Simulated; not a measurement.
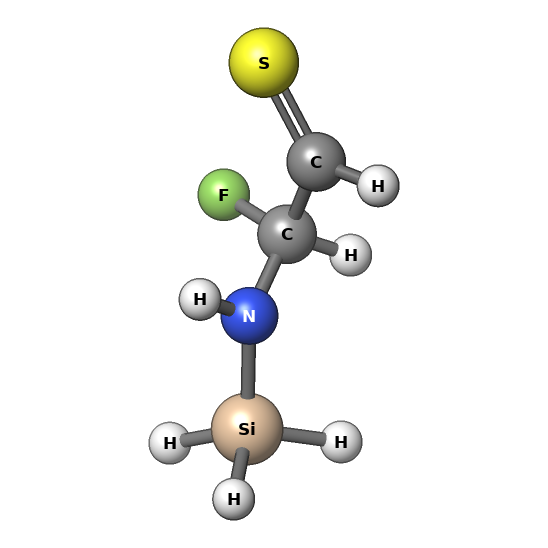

(Drawn from a calculation with the program.)

Multiple sticks mark multiple bonds (one Kekulé form).

Identify the structure.

The molecule is C2H6FNSSi. As SMILES it reads `F[C@@H](C=S)N[SiH3]`. It has no ring. Among its groups: C–F bond, Si–H bond, Si–N bond. The point group is C1. Coordination, clear cases only: 1 C tetrahedral; 1 C trigonal planar; 1 Si tetrahedral.

Cost: the PBE0-D4/def2-TZVP relaxation behind this (12 atoms in its input) took 56 s of wall time on one NVIDIA H100 GPU, with 2 threads of AMD EPYC 7R13. The host and GPU were shared with other jobs. The program was a development build.
